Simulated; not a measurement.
**RuO4 (charge +1): single-point calculation**

System: RuO4, charge +1, multiplicity 2.
Method: r2SCAN/def2-SVP, UKS, core potentials def2-SVP.

The run did not end well. The geometry is that of the parent species in another charge or spin state. The geometry comes from this level: PBE0-D4/def2-TZVP.

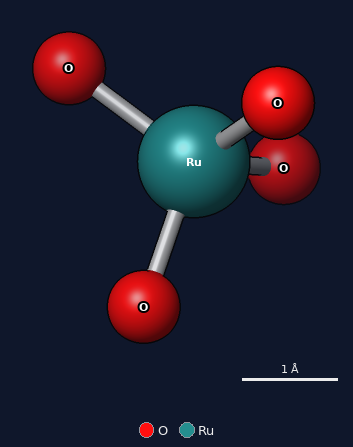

The structure as given in the input (ball-and-stick view, seen at a tilt). Sticks mark near contacts.

## Input file
```yaml
crystal:
  periodic: [false, false, false]
  atoms:
    - {symbol: O, position_ang: [-0.839900, -0.286700, 1.406400]}
    - {symbol: Ru, position_ang: [0.000000, 0.000000, 0.000000]}
    - {symbol: O, position_ang: [1.399200, -0.898800, -0.003100]}
    - {symbol: O, position_ang: [-0.938400, -0.430700, -1.303700]}
    - {symbol: O, position_ang: [0.379100, 1.616200, -0.099600]}
basis:
  gaussian:
    orbitals: def2-SVP
total_charge: 1
magnetization:
  spin_polarized: true
  initial_magnetization: 1
hamiltonian:
  xc: {name: r2SCAN}
accuracy: high
output: {orbitals: {seedname: orbitals}}
```

Hardware: 1 thread of Arm Neoverse V2, 24 GiB of memory available, shared host.

Run as:
```bash
dft run molecule.yaml --threads 1 --pin off --max-ram 3480MiB --events-out events.jsonl --progress --plain --runs-dir runs
```

## The program's output
```
Functional definition: r2SCAN
  name "r2SCAN"
  parameter k0 = 0.174
  parameter k1 = 0.065
  parameter a1 = 4.9479
  exchange = r2scan_x(k0 = k0, k1 = k1, a1 = a1)
  correlation = r2scan_c
1900 factors; integrals over basis functions are off by at most 2.8e-9 eV
mean field evaluation 1: about -10727.8140 eV, gradient 7.8e1 eV
mean field evaluation 2: about -10520.6879 eV, gradient 1.9e2 eV
mean field evaluation 4: about -10731.7510 eV, gradient 6.1e1 eV
mean field evaluation 8: about -10735.0982 eV, gradient 5.6e1 eV
mean field evaluation 16: about -10747.4265 eV, gradient 6.0e-2 eV
mean field evaluation 32: about -10747.4281 eV, gradient 4.8e-8 eV
mean field evaluation 64: about -10747.4267 eV, gradient 1.0e-3 eV
mean field evaluation 96: about -10747.4284 eV, gradient 1.9e-6 eV
mean field evaluation 128: about -10747.2873 eV, gradient 3.4e0 eV
mean field evaluation 160: about -10747.4268 eV, gradient 6.8e-6 eV
```

## Outcome

| quantity | value |
| --- | --- |
| outcome | stopped at the time limit |
| wall time | 6.6 min |
| peak memory | 0.54 GiB |

## Diagnosis

The run was cut off by its time limit, so the output is incomplete.
